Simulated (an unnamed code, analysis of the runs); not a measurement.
# A homologous series of junctions, from (GeH2)2 chain with methyl sulfide ends, between Au (111) faces with adatoms, part 3 of 4

Aim: the decay constant of the conductance with molecular length.

unnamed code; DFT PBE, plane waves, PAW; relaxation of a junction, electrodes held but for their tips (the session's first sound run).

So far, conductance (G₀): step 3 (the open system, 90 atoms, molecule oligogermane 2, methyl …) 0.0540.

## (5) Relaxing the junction, 93 atoms, molecule oligogermane 3, methyl sulfide ends, units 3

This step: DFT PBE, plane waves, PAW; relaxation of a junction, electrodes held but for their tips (unnamed code).

System of this step: (GeH2)3 chain with methyl sulfide ends, between Au (111) faces with adatoms. The cell holds 93 atoms: 74 Au, 2 S, 2 C, 3 Ge and 12 H. Its edges and angles: a = 8.825 Å, b = 8.825 Å, c = 32.659 Å, α = 90.0°, β = 90.0°, γ = 60.0°. Electrodes: Au (111) 3x3 face with an adatom; the apex atoms were set 11.379 Å apart; the free molecule is C[S][GeH2][GeH2][GeH2][S]C. Regions: lower lead, 37 atoms (37 Au); bridge, 19 atoms (2 S, 2 C, 3 Ge and 12 H); upper lead, 37 atoms (37 Au). The structure is stacked along c, and the current runs across the ab planes.

The bridge and the electrodes' tips relax, while 72 atoms stay at the lead's spacing, so that the ends still repeat as a lead.

The input, input.yaml:

```yaml
crystal:
  lattice:
    - [8.8246926292, 0.0, 0.0]
    - [4.4123463146, 7.6424079975, 0.0]
    - [0.0, 0.0, 32.6592263166]
  atoms:
    - { symbol: Au, position: [0.722222222, 0.722222222, 0.0] }
    - { symbol: Au, position: [0.722222222, 0.055555556, 0.0] }
    - { symbol: Au, position: [0.722222222, 0.388888889, 0.0] }
    - { symbol: Au, position: [0.055555556, 0.722222222, 0.0] }
    - { symbol: Au, position: [0.055555556, 0.055555556, 0.0] }
    - { symbol: Au, position: [0.055555556, 0.388888889, 0.0] }
    - { symbol: Au, position: [0.388888889, 0.722222222, 0.0] }
    - { symbol: Au, position: [0.388888889, 0.055555556, 0.0] }
    - { symbol: Au, position: [0.388888889, 0.388888889, 0.0] }
    - { symbol: Au, position: [0.833333333, 0.833333333, 0.073540539] }
    - { symbol: Au, position: [0.833333333, 0.166666667, 0.073540539] }
    - { symbol: Au, position: [0.833333333, 0.5, 0.073540539] }
    - { symbol: Au, position: [0.166666667, 0.833333333, 0.073540539] }
    - { symbol: Au, position: [0.166666667, 0.166666667, 0.073540539] }
    - { symbol: Au, position: [0.166666667, 0.5, 0.073540539] }
    - { symbol: Au, position: [0.5, 0.833333333, 0.073540539] }
    - { symbol: Au, position: [0.5, 0.166666667, 0.073540539] }
    - { symbol: Au, position: [0.5, 0.5, 0.073540539] }
    - { symbol: Au, position: [0.944444444, 0.944444444, 0.147081079] }
    - { symbol: Au, position: [0.944444444, 0.277777778, 0.147081079] }
    - { symbol: Au, position: [0.944444444, 0.611111111, 0.147081079] }
    - { symbol: Au, position: [0.277777778, 0.944444444, 0.147081079] }
    - { symbol: Au, position: [0.277777778, 0.277777778, 0.147081079] }
    - { symbol: Au, position: [0.277777778, 0.611111111, 0.147081079] }
    - { symbol: Au, position: [0.611111111, 0.944444444, 0.147081079] }
    - { symbol: Au, position: [0.611111111, 0.277777778, 0.147081079] }
    - { symbol: Au, position: [0.611111111, 0.611111111, 0.147081079] }
    - { symbol: Au, position: [0.055555556, 0.055555556, 0.220621618] }
    - { symbol: Au, position: [0.055555556, 0.388888889, 0.220621618] }
    - { symbol: Au, position: [0.055555556, 0.722222222, 0.220621618] }
[... 57 atom lines left out ...]
    - { symbol: Au, position: [0.944444444, 0.611111111, 0.926459461] }
    - { symbol: Au, position: [0.944444444, 0.944444444, 0.926459461] }
    - { symbol: Au, position: [0.944444444, 0.277777778, 0.926459461] }
    - { symbol: Au, position: [0.277777778, 0.611111111, 0.926459461] }
    - { symbol: Au, position: [0.277777778, 0.944444444, 0.926459461] }
    - { symbol: Au, position: [0.277777778, 0.277777778, 0.926459461] }
kpoints:
  mp_grid: { grid: [2, 2, 1] }
scf:
  occupations: { method: fermi_dirac, width: 0.1 }
hamiltonian:
  xc: pbe
relax:
  constraints:
    - { sites: [0, 1, 2, 3, 4, 5, 6, 7, 8, 9, 10, 11, 12, 13, 14, 15, 16, 17, 18, 19, 20, 21, 22, 23, 24, 25, 26, 27, 28, 29, 30, 31, 32, 33, 34, 35, 57, 58, 59, 60, 61, 62, 63, 64, 65, 66, 67, 68, 69, 70, 71, 72, 73, 74, 75, 76, 77, 78, 79, 80, 81, 82, 83, 84, 85, 86, 87, 88, 89, 90, 91, 92] }
  f_tol: 0.05
  max_steps: 35
```

On the command line:

```sh
$ dft run input.yaml --threads 16 --pin off --max-ram 61440MiB --backend cuda --events-out ev --progress --plain --runs-dir out --max-vram 78GiB
```

Numbers of over 12 decimals in the logs are rounded to 6 here.

Output:

```text
[...]
Crystal: 93 atoms, lattice volume = 2202.600 Å³
Basis set: ecut = 420 eV, 43039 PW (Γ), exchange–correlation on 120×120×450 points (8 copies of the dense FFT grid, shifted against one another)
Bands: 888, of which v1, the nominal top of the filled ones, is band 740 counted from 1 (739 counted from 0)
Symmetry: 1 space group operations
[...]
k-points: 4
[...]
- { symbol: H, position: [0.408127, 0.843084, 0.546169] }
    - { symbol: H, position: [0.886176, 0.405326, 0.604655] }
    - { symbol: H, position: [0.872261, 0.477064, 0.552591] }
    - { symbol: H, position: [0.749139, 0.631502, 0.592720] }
    - { symbol: Au, position: [0.488544, 0.505699, 0.638910] }
    - { symbol: Au, position: [0.277777778, 0.277778, 0.705838] }
[...]
- { symbol: Au, position: [0.944444, 0.277778, 0.926459461] }
    - { symbol: Au, position: [0.277777778, 0.611111, 0.926459461] }
    - { symbol: Au, position: [0.277778, 0.944444, 0.926459461] }
    - { symbol: Au, position: [0.277777778, 0.277778, 0.926459461] }
```

The job ended after 55 s (1 × NVIDIA GB200 with 16 threads of Arm Neoverse V2, shared host; peak memory 2 GiB).

Relaxation path (22 of 24):

```
step  energy less that of the first step (eV)  largest force component (eV/Å)
   1                                   0.0000                          0.7023
   2                                  -0.1572                          0.5045
   3                                  -0.2208                          0.2140
   4                                  -0.2411                          0.1088
   5                                  -0.2227                          0.4198
   6                                  -0.2528                          0.0210
   8                                  -0.2727                          0.0657
   9                                  -0.2850                          0.1206
  10                                  -0.2941                          0.1885
  11                                  -0.3013                          0.2614
  12                                  -0.3107                          0.2953
  13                                  -0.3113                          0.3328
  14                                  -0.3272                          0.1923
  15                                  -0.3345                          0.0589
  16                                  -0.3390                          0.0829
  17                                  -0.3437                          0.0830
  19                                  -0.3462                          0.0283
  20                                  -0.3478                          0.0648
  21                                  -0.3459                          0.1427
  22                                  -0.3492                          0.0592
  23                                  -0.3479                          0.1011
  24                                  -0.3511                          0.0264
```

Relaxation steps 5, 21, 23 were tried and not accepted.

The atoms that moved most (Å):

```
atom     dx     dy      dz  length
 H50  0.152  1.992   0.035   1.998
 H51  0.595  1.742  -0.006   1.841
Ge41  0.250  1.730   0.011   1.748
 H48  0.138  1.674  -0.042   1.680
 H52  0.115  1.560   0.046   1.565
 H49  0.440  1.190  -0.724   1.461
 H53  0.349  1.160   0.744   1.422
Ge40  0.161  1.383  -0.137   1.399
```

The largest force component on a free atom ends at 0.026 eV/Å, under the limit of 0.05. The apex atoms end 11.48 Å apart, and their nearest bridge atoms lie at 2.38 Å (Au–S) and 2.38 Å (Au–S).

## (6) Transmission, 93 atoms, molecule oligogermane 3, methyl sulfide ends, units 3

This step: DFT PBE, plane waves, PAW; transmission of a junction between electrodes (unnamed code).

The transmission is computed for this geometry in the same way.

Changes to input.yaml since step 5:

```diff
@@ -44,3 +44,3 @@
 kpoints:
-  mp_grid: { grid: [2, 2, 1] }
+  mp_grid: { grid: [4, 4, 1] }
 scf:
@@ -49,6 +49,7 @@
   xc: pbe
-relax:
-  constraints:
-    - { sites: [0, 1, 2, 3, 4, 5, 6, 7, 8, 9, 10, 11, 12, 13, 14, 15, 16, 17, 18, 19, 20, 21, 22, 23, 24, 25, 26, 27, 28, 29, 30, 31, 32, 33, 34, 35, 57, 58, 59, 60, 61, 62, 63, 64, 65, 66, 67, 68, 69, 70, 71, 72, 73, 74, 75, 76, 77, 78, 79, 80, 81, 82, 83, 84, 85, 86, 87, 88, 89, 90, 91, 92] }
-  f_tol: 0.05
-  max_steps: 35
+output:
+  transmission: { leads: [[84, 0]], e_range: [-0.7, 0.7], de: 0.035, kmesh: [4, 4] }
+  dos: { projected: true, e_range: [-5, 4] }
+  write_potential: true
+  write_density: true
+  volumetric_format: npy
```

Atom lines that are left out differ too.

Output:

```text
[...]
Crystal: 93 atoms, lattice volume = 2202.600 Å³
Basis set: ecut = 420 eV, 43039 PW (Γ)
Bands: 888, of which v1, the nominal top of the filled ones, is band 740 counted from 1 (739 counted from 0)
Symmetry: 1 space group operations
[...]
k-points: 10 of 16 (time reversal used)
[...]
transmission: 102 of 500 steps passed
[...]
SCF converged after 9 iterations
[...]
--- Transmission ---
  basis      : 595 plane waves across, 50 finite elements along
  points     : 10, standing for a mesh of 4 x 4
  on the GPU : 10 of these points
[...]
filled         : 0.4 meV under the level at which it is neutral
    channels       : 7.687500e0 a spin
[...]
junction   : crystal 0 to crystal 0, -0.50 to 29.75 Å
    transmission   : 2.758060e-2 a spin
[...]
resistance     : 3.1061e-1 Ω µm² beyond half of each lead's own
```

It took 3.6 min on 1 × NVIDIA GB200 with 16 threads; peak memory 19 GiB; 28 min of CPU time.

The transmission, one spin by energy, zero at the Fermi level:

```
energy (eV)  transmission, one spin
     -0.700                  0.0110
     -0.630                  0.0125
     -0.525                  0.0191
     -0.455                  0.0209
     -0.385                  0.0157
     -0.280                  0.0168
     -0.210                  0.0188
     -0.140                  0.0210
     -0.035                  0.0256
      0.000                  0.0276
      0.035                  0.0299
      0.140                  0.0411
      0.210                  0.0706
      0.280                  0.0421
      0.385                  0.0408
      0.455                  0.0508
      0.525                  0.0664
      0.630                   0.107
      0.700                   0.157
```

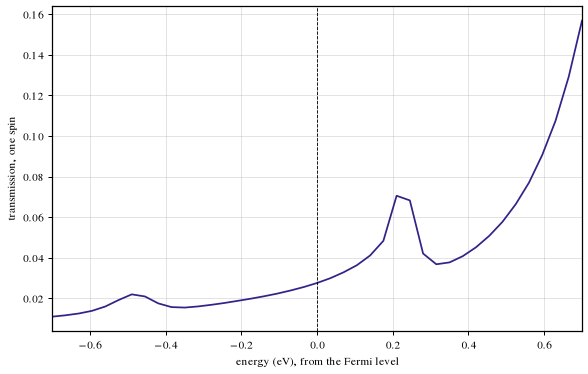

Transmission, one spin, plotted against energy.

The conductance is 0.0279 G₀. The conductance is 0.52 times that of the last run that gave one. The lead's Hamiltonian steps by 22.7 meV, which the program lets pass, though it counts in the error estimate. The largest term of the program's error estimate is 46 %, from the k-mesh.

## (7) Landauer integrals, 93 atoms

This step: Landauer integrals over the computed T(E), interpolated linearly between its energies (analysis of the runs above).

The thermopower is -17.6 μV/K. The Lorenz ratio is 1.04, where the Wiedemann-Franz law gives 1. These values rest on a semilocal level alignment and on the mesh across the current. Moving the level by up to 0.1 eV either way gives -27 to -14 μV/K.

## (8) Relaxing the junction, 96 atoms, molecule oligogermane 4, methyl sulfide ends, units 4

This step: DFT PBE, plane waves, PAW; relaxation of a junction, electrodes held but for their tips (unnamed code).

System of this step: (GeH2)4 chain with methyl sulfide ends, between Au (111) faces with adatoms. The cell holds 96 atoms: 74 Au, 2 S, 2 C, 4 Ge and 14 H. Its edges and angles: a = 8.825 Å, b = 8.825 Å, c = 33.939 Å, α = 90.0°, β = 90.0°, γ = 60.0°. Electrodes: Au (111) 3x3 face with an adatom; the apex atoms were set 12.659 Å apart; the free molecule is C[S][GeH2][GeH2][GeH2][GeH2][S]C. Regions: lower lead, 37 atoms (37 Au); bridge, 22 atoms (2 S, 2 C, 4 Ge and 14 H); upper lead, 37 atoms (37 Au). The structure is stacked along c, and the current runs across the ab planes.

The bridge and the electrodes' tips relax, while 72 atoms stay at the lead's spacing, so that the ends still repeat as a lead.

The input, input.yaml:

```yaml
crystal:
  lattice:
    - [8.8246926292, 0.0, 0.0]
    - [4.4123463146, 7.6424079975, 0.0]
    - [0.0, 0.0, 33.9389312777]
  atoms:
    - { symbol: Au, position: [0.722222222, 0.722222222, 0.0] }
    - { symbol: Au, position: [0.722222222, 0.055555556, 0.0] }
    - { symbol: Au, position: [0.722222222, 0.388888889, 0.0] }
    - { symbol: Au, position: [0.055555556, 0.722222222, 0.0] }
    - { symbol: Au, position: [0.055555556, 0.055555556, 0.0] }
    - { symbol: Au, position: [0.055555556, 0.388888889, 0.0] }
    - { symbol: Au, position: [0.388888889, 0.722222222, 0.0] }
    - { symbol: Au, position: [0.388888889, 0.055555556, 0.0] }
    - { symbol: Au, position: [0.388888889, 0.388888889, 0.0] }
    - { symbol: Au, position: [0.833333333, 0.833333333, 0.070767612] }
    - { symbol: Au, position: [0.833333333, 0.166666667, 0.070767612] }
    - { symbol: Au, position: [0.833333333, 0.5, 0.070767612] }
    - { symbol: Au, position: [0.166666667, 0.833333333, 0.070767612] }
    - { symbol: Au, position: [0.166666667, 0.166666667, 0.070767612] }
    - { symbol: Au, position: [0.166666667, 0.5, 0.070767612] }
    - { symbol: Au, position: [0.5, 0.833333333, 0.070767612] }
    - { symbol: Au, position: [0.5, 0.166666667, 0.070767612] }
    - { symbol: Au, position: [0.5, 0.5, 0.070767612] }
    - { symbol: Au, position: [0.944444444, 0.944444444, 0.141535224] }
    - { symbol: Au, position: [0.944444444, 0.277777778, 0.141535224] }
    - { symbol: Au, position: [0.944444444, 0.611111111, 0.141535224] }
    - { symbol: Au, position: [0.277777778, 0.944444444, 0.141535224] }
    - { symbol: Au, position: [0.277777778, 0.277777778, 0.141535224] }
    - { symbol: Au, position: [0.277777778, 0.611111111, 0.141535224] }
    - { symbol: Au, position: [0.611111111, 0.944444444, 0.141535224] }
    - { symbol: Au, position: [0.611111111, 0.277777778, 0.141535224] }
    - { symbol: Au, position: [0.611111111, 0.611111111, 0.141535224] }
    - { symbol: Au, position: [0.055555556, 0.055555556, 0.212302836] }
    - { symbol: Au, position: [0.055555556, 0.388888889, 0.212302836] }
    - { symbol: Au, position: [0.055555556, 0.722222222, 0.212302836] }
[... 60 atom lines left out ...]
    - { symbol: Au, position: [0.944444444, 0.611111111, 0.929232388] }
    - { symbol: Au, position: [0.944444444, 0.944444444, 0.929232388] }
    - { symbol: Au, position: [0.944444444, 0.277777778, 0.929232388] }
    - { symbol: Au, position: [0.277777778, 0.611111111, 0.929232388] }
    - { symbol: Au, position: [0.277777778, 0.944444444, 0.929232388] }
    - { symbol: Au, position: [0.277777778, 0.277777778, 0.929232388] }
kpoints:
  mp_grid: { grid: [2, 2, 1] }
scf:
  occupations: { method: fermi_dirac, width: 0.1 }
hamiltonian:
  xc: pbe
relax:
  constraints:
    - { sites: [0, 1, 2, 3, 4, 5, 6, 7, 8, 9, 10, 11, 12, 13, 14, 15, 16, 17, 18, 19, 20, 21, 22, 23, 24, 25, 26, 27, 28, 29, 30, 31, 32, 33, 34, 35, 60, 61, 62, 63, 64, 65, 66, 67, 68, 69, 70, 71, 72, 73, 74, 75, 76, 77, 78, 79, 80, 81, 82, 83, 84, 85, 86, 87, 88, 89, 90, 91, 92, 93, 94, 95] }
  f_tol: 0.05
  max_steps: 35
```

Output:

```text
[...]
Crystal: 96 atoms, lattice volume = 2288.906 Å³
Basis set: ecut = 420 eV, 44711 PW (Γ), exchange–correlation on 120×120×480 points (8 copies of the dense FFT grid, shifted against one another)
Bands: 898, of which v1, the nominal top of the filled ones, is band 748 counted from 1 (747 counted from 0)
Symmetry: 1 space group operations
[...]
k-points: 4
[...]
- { symbol: H, position: [0.786956, 0.414485, 0.542736] }
    - { symbol: Au, position: [0.497707, 0.500378, 0.652518] }
    - { symbol: Au, position: [0.277777778, 0.277778, 0.716929552] }
    - { symbol: Au, position: [0.277777778, 0.611111, 0.716929552] }
    - { symbol: Au, position: [0.277778, 0.944444, 0.716929552] }
    - { symbol: Au, position: [0.611111111, 0.277778, 0.716929552] }
[...]
- { symbol: Au, position: [0.944444, 0.277778, 0.929232388] }
    - { symbol: Au, position: [0.277777778, 0.611111, 0.929232388] }
    - { symbol: Au, position: [0.277778, 0.944444, 0.929232388] }
    - { symbol: Au, position: [0.277777778, 0.277778, 0.929232388] }
```

Wall time 73 s (1 × NVIDIA GB200 with 16 threads); peak memory 2 GiB; 3.6 min of CPU time.

The steps of the relaxation (22 of 32):

```
step  energy less that of the first step (eV)  largest force component (eV/Å)
   1                                   0.0000                          0.8648
   2                                  -0.1780                          0.4669
   4                                  -0.2607                          0.0675
   5                                  -0.2764                          0.0406
   7                                  -0.2988                          0.0912
   8                                  -0.3029                          0.1514
  10                                  -0.3163                          0.2626
  11                                  -0.3238                          0.2436
  13                                  -0.3369                          0.2074
  14                                  -0.3432                          0.1977
  16                                  -0.3520                          0.2852
  17                                  -0.3560                          0.2799
  19                                  -0.3560                          0.2800
  20                                  -0.3558                          0.2664
  22                                  -0.3659                          0.1023
  23                                  -0.3691                          0.0634
  25                                  -0.3716                          0.0901
  26                                  -0.3733                          0.0418
  28                                  -0.3753                          0.0638
  29                                  -0.3764                          0.1320
  31                                  -0.3791                          0.0408
  32                                  -0.3791                          0.0413
```

Relaxation steps 18, 20 were tried and not accepted.

The atoms that moved most (Å):

```
atom      dx      dy      dz  length
 H47   0.199   2.796  -0.411   2.833
 H48   0.096   2.650  -0.472   2.693
 H46  -0.638   1.970  -1.070   2.331
 C39   0.001   2.247  -0.497   2.301
 S38   0.584   1.055   0.215   1.225
 H57  -0.016  -1.107   0.401   1.178
 H59   0.244  -1.076   0.307   1.145
 H50  -0.768   0.241  -0.568   0.985
```

The largest force component on a free atom ends at 0.041 eV/Å, under the limit of 0.05. The apex atoms end 12.76 Å apart, and their nearest bridge atoms lie at 2.38 Å (Au–S) and 2.38 Å (Au–S).

## (9) The open system, 96 atoms, molecule oligogermane 4, methyl sulfide ends, units 4

This step: DFT PBE, plane waves, PAW; transmission of a junction between electrodes (unnamed code).

The transmission is computed for this geometry in the same way.

Changes to input.yaml since step 8:

```diff
@@ -44,3 +44,3 @@
 kpoints:
-  mp_grid: { grid: [2, 2, 1] }
+  mp_grid: { grid: [4, 4, 1] }
 scf:
@@ -49,6 +49,7 @@
   xc: pbe
-relax:
-  constraints:
-    - { sites: [0, 1, 2, 3, 4, 5, 6, 7, 8, 9, 10, 11, 12, 13, 14, 15, 16, 17, 18, 19, 20, 21, 22, 23, 24, 25, 26, 27, 28, 29, 30, 31, 32, 33, 34, 35, 60, 61, 62, 63, 64, 65, 66, 67, 68, 69, 70, 71, 72, 73, 74, 75, 76, 77, 78, 79, 80, 81, 82, 83, 84, 85, 86, 87, 88, 89, 90, 91, 92, 93, 94, 95] }
-  f_tol: 0.05
-  max_steps: 35
+output:
+  transmission: { leads: [[87, 0]], e_range: [-0.7, 0.7], de: 0.035, kmesh: [4, 4] }
+  dos: { projected: true, e_range: [-5, 4] }
+  write_potential: true
+  write_density: true
+  volumetric_format: npy
```

Atom lines that are left out differ too.

Output:

```text
[...]
Crystal: 96 atoms, lattice volume = 2288.906 Å³
Basis set: ecut = 420 eV, 44711 PW (Γ)
Bands: 898, of which v1, the nominal top of the filled ones, is band 748 counted from 1 (747 counted from 0)
Symmetry: 1 space group operations
[...]
k-points: 10 of 16 (time reversal used)
[...]
basis      : 595 plane waves across, 51 finite elements along
  points     : 10, standing for a mesh of 4 x 4
  on the GPU : 9 of these points; the CPU solved the others: they were too small for the GPU, or it had no memory for them, could not solve them or had refused or failed an earlier call
[...]
filled         : 0.2 meV under the level at which it is neutral
    channels       : 7.687500e0 a spin
[...]
junction   : crystal 0 to crystal 0, -0.50 to 31.03 Å
    transmission   : 3.663985e-3 a spin
[...]
resistance     : 2.3315e0 Ω µm² beyond half of each lead's own
[key lines of the parts left out:]
SCF converged after 9 iterations
```

The job ended after 7.8 min (1 × NVIDIA GB200 with 16 threads; peak memory 19 GiB).

The conductance is 0.00373 G₀. The conductance is 0.13 times that of the last run that gave one. This chain holds gauche bonds, so it is not the stretched conformer. The lead's Hamiltonian steps by 22.2 meV, which the program lets pass, though it counts in the error estimate. The largest term of the program's error estimate is 45 %, from the k-mesh.

[end of part 3 of 4]

[Logs are printed without paths, hosts, clocks, repeated set-up lines and the standing remarks that a program may print on its own settings, such as how far it seeks lower states.]

[Hosts, paths, dates, database ids (printed as entryN), source tags and the programs' standing remarks are cut or masked in the printed files.]
